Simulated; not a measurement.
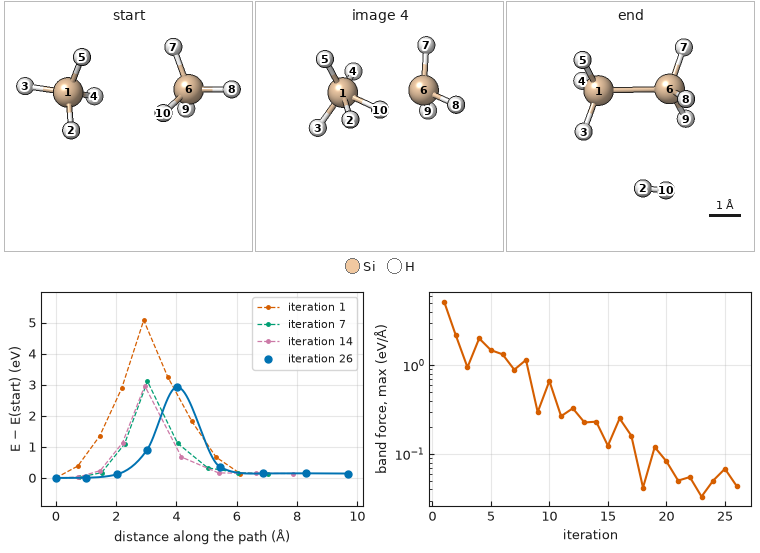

A nudged-elastic-band calculation for Si2H8, made up at the start of SiH$_{4}$ and SiH₄. Images are numbered from 0 (start) to 8 (end). The plot follows the band through its iterations. The picture is a ball-and-stick view, seen at a tilt.

Theory: RKS revPBE-D4/def2-SVP. Set-up: 7 movable images; climbing image; force threshold 0.05 eV/Å; iteration limit 60; starting path through a guess of the saddle point.

### How did the profile develop, and is the result final?

The result is final at these settings. The band converged in 26 iterations. The largest component of the band force went from 5.3 to 0.044 eV/Å. The climbing image converged on the top of the path. Its vibrational analysis gives one imaginary mode (1587i cm⁻¹), as a transition state must have. The first iteration put the highest image at 5.08 eV. Forward barrier 2.93 eV, backward barrier 2.78 eV, with image 4 at the top; the reaction energy is +0.14 eV.

Limits of the set-up: the start holds two separate molecules, 3.1 Å apart at their closest, whose relative position is a soft coordinate.

Wall times: revPBE-D4/def2-SVP vibrational analysis, 28 s; revPBE-D4/def2-SVP path search (10 atoms), 1.9 min. They ran on one thread of AMD EPYC 9R45 (Zen 5). The times give a sense of scale, and aren't a controlled comparison. The hosts were shared with other jobs. The program was a development build.
